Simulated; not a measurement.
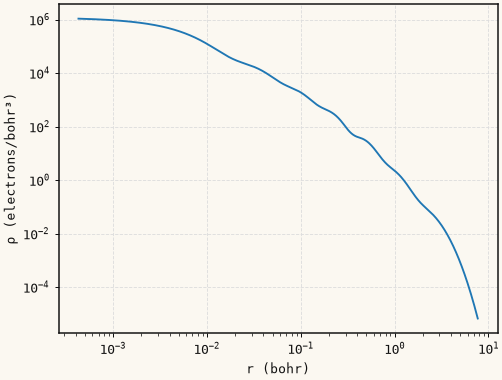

*The electron density ρ(r) on a logarithmic scale.*

The density falls from 1.1×10⁶ electrons/bohr³ at the inner end (r = 0.00043 bohr) to 0.001 at r = 4.90 bohr, a common measure of the size of an atom or ion. At the nucleus d ln ρ/dr is −240 per bohr, near the cusp value −2Z = −236. The steps in the slope mark the shells; the radial density has its minima at 0.016, 0.062, 0.16 and 0.37 bohr.

**Atomic calculation for Og**

- system: atomic oganesson (Og) in the configuration [Rn] 5f14 6d10 7s2 7p6.
- method: non-relativistic Kohn-Sham, r2SCAN, spin-polarised, spherical densities, point nucleus (the in-house radial solver)

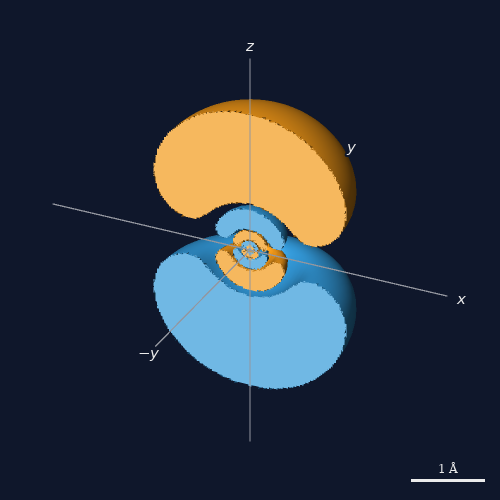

*One occupied orbital is shown. The surface of constant |ψ| that holds about 80 % of the electron is drawn, orange where ψ is positive and blue where it is negative, with the half in front of the xz plane cut away and the cut face painted. The radial function comes from the spherical calculation and is multiplied by a real spherical harmonic; the overall sign is chosen so that the largest lobe of P(r) is positive.*

It is 7p(z). It has the nodal plane xy and 5 radial nodes, at r = 0.0499, 0.134, 0.288, 0.587 and 1.28 bohr; only the outer 2 can be made out at this scale. The outermost maximum of P² lies at 2.40 bohr, ⟨r⟩ = 2.80 bohr, 90 % of the charge lies within 4.08 bohr, and the eigenvalue is −7.59 eV, with 6 electrons in the shell.

These pictures come from the run below.

**Input file**
```
Z 118
configuration [Rn] 5f14 6d10 7s2 7p6
relativity non-relativistic
functional r2scan,r2scan
spin polarised
nucleus point
```

Energies in input and log are in hartree, lengths in bohr.

**Log**
```
1s      1   1.0000       -6194.82341093
2s      1   1.0000       -1132.68895906
2p      1   3.0000       -1104.27550250
3s      1   1.0000        -312.12239313
3p      1   3.0000        -297.49715134
3d      1   5.0000        -270.16921135
4s      1   1.0000         -91.83468116
4p      1   3.0000         -84.50080483
4d      1   5.0000         -70.70782746
4f      1   7.0000         -51.27796077
5s      1   1.0000         -24.59265748
5p      1   3.0000         -21.25571376
5d      1   5.0000         -15.14284682
5f      1   7.0000          -7.15004086
6s      1   1.0000          -4.97735075
6p      1   3.0000          -3.75217627
6d      1   5.0000          -1.70082145
7s      1   1.0000          -0.56551922
7p      1   3.0000          -0.27910827
1s      2   1.0000       -6194.82341093
2s      2   1.0000       -1132.68895906
2p      2   3.0000       -1104.27550250
3s      2   1.0000        -312.12239313
3p      2   3.0000        -297.49715134
3d      2   5.0000        -270.16921135
4s      2   1.0000         -91.83468116
4p      2   3.0000         -84.50080483
4d      2   5.0000         -70.70782746
4f      2   7.0000         -51.27796077
5s      2   1.0000         -24.59265748
5p      2   3.0000         -21.25571376
5d      2   5.0000         -15.14284682
5f      2   7.0000          -7.15004086
6s      2   1.0000          -4.97735075
6p      2   3.0000          -3.75217627
6d      2   5.0000          -1.70082145
7s      2   1.0000          -0.56551922
7p      2   3.0000          -0.27910827
Etot -46330.29485738801
Ekin 46323.22542314294
Encl -109609.87727060061
Eh 17608.112600848166
Exc -651.7556107785047
err 7.336738593208998e-06
it 10
```

**Orbitals**

```csv
orbital,occupation,energy (eV),⟨r⟩ (bohr),outer maximum (bohr)
1s up,1,−168569.7,0.01280,0.00850
1s down,1,−168569.7,0.01280,0.00850
2s down,1,−30822.0,0.05308,0.0457
2s up,1,−30822.0,0.05308,0.0457
2p up,3,−30048.9,0.04464,0.0353
2p down,3,−30048.9,0.04464,0.0353
3s down,1,−8493.3,0.1297,0.122
3s up,1,−8493.3,0.1297,0.122
3p up,3,−8095.3,0.1223,0.113
3p down,3,−8095.3,0.1223,0.113
3d down,5,−7351.7,0.1051,0.0876
3d up,5,−7351.7,0.1051,0.0876
4s up,1,−2498.9,0.2652,0.257
4s down,1,−2498.9,0.2652,0.257
4p up,3,−2299.4,0.2618,0.252
4p down,3,−2299.4,0.2618,0.252
4d up,5,−1924.1,0.2524,0.238
4d down,5,−1924.1,0.2524,0.238
4f down,7,−1395.3,0.2306,0.194
4f up,7,−1395.3,0.2306,0.194
5s up,1,−669.200,0.5106,0.497
5s down,1,−669.200,0.5106,0.497
5p down,3,−578.397,0.5201,0.503
5p up,3,−578.397,0.5201,0.503
5d down,5,−412.058,0.5414,0.514
5d up,5,−412.058,0.5414,0.514
5f up,7,−194.563,0.5896,0.531
5f down,7,−194.563,0.5896,0.531
6s down,1,−135.441,1.021,0.968
6s up,1,−135.441,1.021,0.968
6p up,3,−102.102,1.083,1.01
6p down,3,−102.102,1.083,1.01
6d up,5,−46.282,1.266,1.14
6d down,5,−46.282,1.266,1.14
7s up,1,−15.389,2.384,2.12
7s down,1,−15.389,2.384,2.12
7p up,3,−7.595,2.796,2.40
7p down,3,−7.595,2.796,2.40
```

**Summary**

- outcome: converged
- total energy: −46330.2949 hartree
- kinetic energy: 46323.2254 hartree
- electron–nucleus energy: −109609.8773 hartree
- Hartree energy: 17608.1126 hartree
- exchange–correlation energy: −651.755611 hartree
- radius at density 0.001 e/bohr³: 4.90 bohr
- SCF iterations: 10
- hardware: 1 CPU thread, shared host

**Notes**

Relativity is left out, which matters for an atom this heavy.

The run behind this took 0.31 s (wall time) on one thread (processor not recorded).
